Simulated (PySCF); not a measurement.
**Run report: C4H8AlBF2, excited-state calculation**

C4H8AlBF2, computed with TDDFT wB97X/3-21G, vertical, gas phase, core orbitals frozen in the response (PySCF 2.14.0).

Some settings of this run were made unusual or wrong on purpose. The geometry comes from this level: GFN2-xTB.

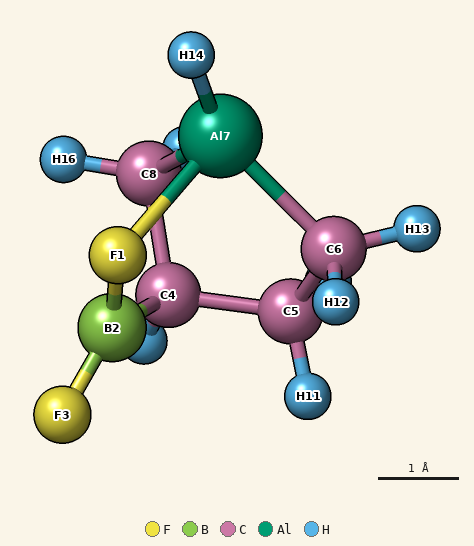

The structure as given in the input (ball-and-stick view, seen at a tilt; atoms are numbered from 1 in the order of the input). Sticks mark near contacts. Bond lengths as drawn: Al–C 2.02 Å, Al–F 2.13 Å, Al–H 1.53 Å, B–C 1.56 Å, B–F 1.31 to 1.35 Å, C–C 1.55 to 1.56 Å and C–H 1.09 to 1.10 Å.

The input:
```
{"job": {"kind": "uv", "xc": "wB97X", "basis": "3-21G", "nstates": 25, "ntriplets": 2, "tda": false, "scf": {"damp": 2.0, "max_cycle": 57}}, "charge": 0, "multiplicity": 1}
F     -0.167887     0.543221     1.926196
B     -1.217305     0.160258     1.159966
F     -2.257264    -0.217670     1.857842
C     -0.968341     0.197428    -0.378343
C     -0.122830    -1.061266    -0.763938
C      1.197731    -1.135099     0.037998
Al     1.411321     0.812412     0.528426
C     -0.087749     1.453832    -0.661896
H     -1.877750     0.185573    -0.988063
H      0.104845    -0.964442    -1.826995
H     -0.731513    -1.960341    -0.634037
H      1.046381    -1.776687     0.920006
H      1.943313    -1.661720    -0.565915
H      2.300946     1.561718     1.521088
H      0.072147     1.516286    -1.745392
H     -0.653644     2.355443    -0.398354
```

The first line tells a small driver script what to run in PySCF; the rest is the geometry in Å.

Machine: 1 CPU thread, shared host.

Launched with:
```bash
OMP_NUM_THREADS=1 python <driver script> task.json out
```

Output:
```
damping 2.00 in the first 6 cycles
final grid: 134120 points
cycle   1  E = -620.7654938977  dE =  9.751e-01  |g| = 6.038e-01  |ddm| = 3.605e+00
cycle   2  E = -620.2642679323  dE =  5.012e-01  |g| = 1.703e+00  |ddm| = 9.903e-01
cycle   3  E = -611.2671916310  dE =  8.997e+00  |g| = 5.667e+00  |ddm| = 9.667e+00
cycle   4  E = -580.5384926695  dE =  3.073e+01  |g| = 9.977e+00  |ddm| = 1.118e+01
cycle   5  E = -528.7213161062  dE =  5.182e+01  |g| = 1.212e+01  |ddm| = 2.316e+01
cycle   6  E = -530.9130689650  dE = -2.192e+00  |g| = 1.047e+01  |ddm| = 5.669e+01
cycle   7  E = -570.4647016509  dE = -3.955e+01  |g| = 1.017e+01  |ddm| = 5.425e+01
cycle   8  E = -605.9250399380  dE = -3.546e+01  |g| = 5.272e+00  |ddm| = 1.947e+01
cycle   9  E = -610.0400933936  dE = -4.115e+00  |g| = 3.739e+00  |ddm| = 1.739e+01
cycle  10  E = -618.7585230963  dE = -8.718e+00  |g| = 2.483e+00  |ddm| = 1.338e+01
cycle  11  E = -620.6002913461  dE = -1.842e+00  |g| = 8.299e-01  |ddm| = 3.776e+00
cycle  12  E = -620.8049622021  dE = -2.047e-01  |g| = 3.816e-01  |ddm| = 1.166e+00
cycle  13  E = -620.8410860195  dE = -3.612e-02  |g| = 1.762e-01  |ddm| = 4.334e-01
cycle  14  E = -620.8504082491  dE = -9.322e-03  |g| = 5.079e-02  |ddm| = 2.469e-01
cycle  15  E = -620.8510818930  dE = -6.736e-04  |g| = 1.882e-02  |ddm| = 8.229e-02
cycle  16  E = -620.8511541514  dE = -7.226e-05  |g| = 4.594e-03  |ddm| = 2.039e-02
cycle  17  E = -620.8511618397  dE = -7.688e-06  |g| = 1.827e-03  |ddm| = 7.631e-03
cycle  18  E = -620.8511633642  dE = -1.524e-06  |g| = 5.455e-04  |ddm| = 3.456e-03
cycle  19  E = -620.8511635893  dE = -2.252e-07  |g| = 1.763e-04  |ddm| = 1.466e-03
cycle  20  E = -620.8511636132  dE = -2.383e-08  |g| = 6.544e-05  |ddm| = 4.689e-04
cycle  21  E = -620.8511636164  dE = -3.204e-09  |g| = 1.559e-05  |ddm| = 1.899e-04
cycle  22  E = -620.8511636166  dE = -2.094e-10  |g| = 4.765e-06  |ddm| = 4.632e-05
converged SCF energy = -620.8511636166

Static polarisability (au): isotropic 64.864, principal 58.359 63.329 72.905

Singlet excitations
state   eV       nm        f      main configurations
  1   6.1771    200.7   0.01022   H->L 0.97
  2   6.8132    182.0   0.00399   H->L+1 0.93
  3   6.9213    179.1   0.04463   H-1->L 0.93
  4   7.7231    160.5   0.00772   H-1->L+1 0.84
  5   8.0450    154.1   0.02329   H-2->L+1 0.73, H-5->L+1 0.08
  6   8.3231    149.0   0.23802   H->L+2 0.95
  7   8.6183    143.9   0.09262   H-1->L+2 0.77, H->L+3 0.10
  8   8.9597    138.4   0.01135   H-2->L 0.70, H-3->L 0.09
  9   8.9646    138.3   0.02622   H->L+3 0.54, H-2->L 0.15, H-3->L+1 0.14
 10   9.0280    137.3   0.00830   H-3->L+1 0.51, H->L+3 0.22
 11   9.3169    133.1   0.04132   H-3->L 0.74, H-3->L+1 0.13
 12   9.5284    130.1   0.00106   H-4->L+1 0.73, H-4->L 0.11
 13   9.7126    127.7   0.03118   H->L+4 0.71, H->L+5 0.15
 14   9.7504    127.2   0.03539   H-1->L+3 0.53, H-5->L 0.20, H-6->L 0.08
 15   9.8154    126.3   0.00718   H-4->L 0.43, H-5->L 0.16, H-1->L+3 0.13
 16   9.8722    125.6   0.01381   H-4->L 0.35, H-5->L 0.31, H-4->L+1 0.10
 17   9.9578    124.5   0.01304   H-5->L+1 0.51, H-5->L 0.14
 18  10.0752    123.1   0.26627   H-6->L 0.82
 19  10.2978    120.4   0.02123   H->L+5 0.60, H->L+6 0.14, H->L+4 0.10
 20  10.4999    118.1   0.00564   H-6->L+1 0.33, H-8->L+1 0.31
 21  10.5830    117.2   0.04887   H-2->L+2 0.35, H-1->L+4 0.12, H-2->L+3 0.10
 22  10.6197    116.7   0.05257   H-1->L+4 0.39, H-2->L+2 0.17, H-1->L+5 0.12
 23  10.7862    114.9   0.12318   H->L+6 0.67
 24  10.8642    114.1   0.02945   H-3->L+2 0.57, H-2->L+2 0.15
 25  10.9339    113.4   0.02223   H-2->L+3 0.45, H-2->L+2 0.13, H-3->L+2 0.10

Triplet excitations (Tamm-Dancoff, eV): 5.7947 6.3808
```

What the run reported:

```tsv
quantity	value
outcome	converged
total energy	−620.851164 hartree
HOMO	−9.23 eV
LUMO	2.14 eV
dipole moment	1.35 D
mean polarisability	64.86 a.u.
lowest singlet excitation	6.18 eV
wall time	35 s
peak memory	0.56 GiB
```

Some settings of this run were drawn to be unusual or wrong. It converged; results that depend on the unusual settings are not reference values.

Hardware: one thread of Arm Neoverse V1. The machine was shared with other jobs.
